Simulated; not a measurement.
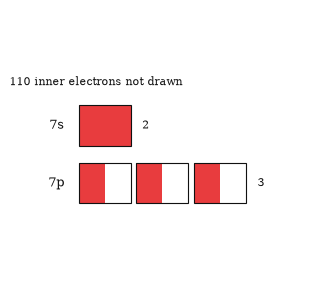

**Figure 1.** The outer shells as the input fills them: a box for each of the 2l + 1 orbitals, shaded by the share of the shell that is filled, with the electron count at the right.

## Atomic calculation for Mc

System: the neutral moscovium atom in the configuration [Rn] 5f14 6d10 7s2 7p3 (high spin).
Method: scalar-relativistic Kohn-Sham, r2SCAN, spin-polarised, spherical densities, finite nucleus (the in-house radial solver).

### Input file
```
Z 115
configuration [Rn] 5f14 6d10 7s2 7p3
relativity scalar-relativistic
functional r2scan,r2scan
spin polarised
nucleus finite rms 6.1036 fm
c 137.035999084
mixing 2.5
max_iterations 58
```

Energies in input and log are in hartree, lengths in bohr (the nuclear radius in fm).

Launched within a batch (the task file carries these settings):
```bash
python <driver script> task.json out
```

### The program's output
```
1s      1   1.0000       -7609.17509125
2s      1   1.0000       -1572.31261277
2p      1   3.0000       -1156.86228982
3s      1   1.0000        -425.17691303
3p      1   3.0000        -314.58448825
3d      1   5.0000        -251.10676600
4s      1   1.0000        -123.66958836
4p      1   3.0000         -87.88609086
4d      1   5.0000         -63.67034117
4f      1   7.0000         -41.73787294
5s      1   1.0000         -33.14230863
5p      1   3.0000         -21.23985651
5d      1   5.0000         -12.30547543
5f      1   7.0000          -4.16576482
6s      1   1.0000          -6.55997826
6p      1   3.0000          -3.21591110
6d      1   5.0000          -0.81733319
7s      1   1.0000          -0.71568808
7p      1   3.0000          -0.18878976
1s      2   1.0000       -7609.17371582
2s      2   1.0000       -1572.31255845
2p      2   3.0000       -1156.86183349
3s      2   1.0000        -425.17646909
3p      2   3.0000        -314.58408076
3d      2   5.0000        -251.10642689
4s      2   1.0000        -123.66884754
4p      2   3.0000         -87.88541000
4d      2   5.0000         -63.66960769
4f      2   7.0000         -41.73715383
5s      2   1.0000         -33.14019273
5p      2   3.0000         -21.23832243
5d      2   5.0000         -12.30370156
5f      2   7.0000          -4.16319350
6s      2   1.0000          -6.55479777
6p      2   3.0000          -3.21467494
6d      2   5.0000          -0.80687820
7s      2   1.0000          -0.66065631
7p      2   0.0000          -0.08476631
Etot -50433.269515722764
Ekin 68448.9727531427
Encl -135919.95060354102
Eh 17755.380848675406
Exc -717.6725139998564
err 3.822838685432366e-06
it 13
```

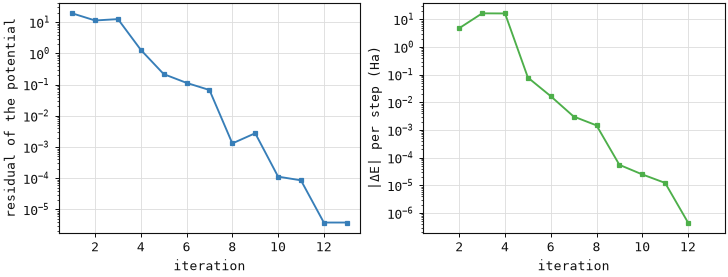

**Figure 2.** Convergence: residual of the potential and change of the energy from step to step (the smallest changes aren't drawn) against the iteration. The residual comes down, with one marked jump up, by a factor of about 2, at step 9. It goes from 19 to 3.8×10⁻⁶ in 13 steps.

### Outcome

```
                       quantity                                                                 value
                        outcome                                                             converged
                   total energy                                                   −50433.2695 hartree
                 kinetic energy                                                    68448.9728 hartree
        electron–nucleus energy                                                  −135919.9506 hartree
                 Hartree energy                                                    17755.3808 hartree
    exchange–correlation energy                                                   −717.672514 hartree
radius at density 0.001 e/bohr³                                                             4.87 bohr
                 SCF iterations                                                                    13
                       hardware  1 thread of Arm Neoverse N1, 69 GiB of memory available, shared host
                      wall time                                                                0.52 s
```

### What is odd here

A numerical setting was moved from its usual value: mixing factor beta = 2.5. The program ran to the end, and its total energy equals that of the same run with the usual input (−50433.26952 hartree) within 10⁻⁵ hartree, so the oddity leaves no trace in it.
